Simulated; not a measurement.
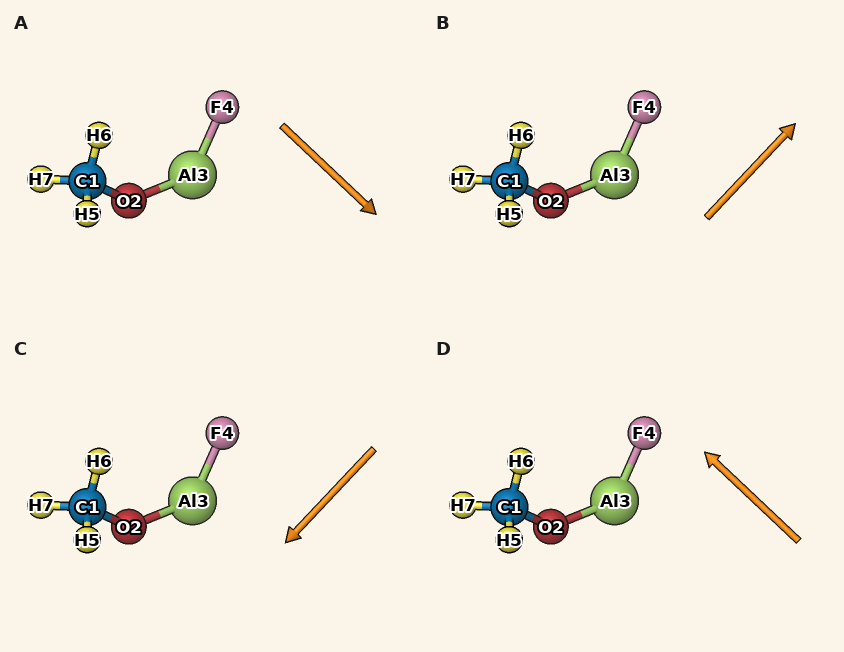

The same molecule four times, each with an arrow. Charge 0, doublet. The geometry was computed by an optimisation with PBE0-D4/def2-TZVP. No frequency run is at hand to confirm it as a minimum. Method: UKS PBE0-D4/def2-TZVP.

> Which arrow points along the dipole moment, from the negative to the positive end?

C. The dipole moment is 1.10 D; it points from the side of F4 to the side of H5, H7 (the outermost atoms at the two ends).

Run time: the PBE0-D4/def2-TZVP relaxation behind this (7 atoms in its input) needed 20 s (wall time) on 4 threads (processor not recorded). The program was a development build.
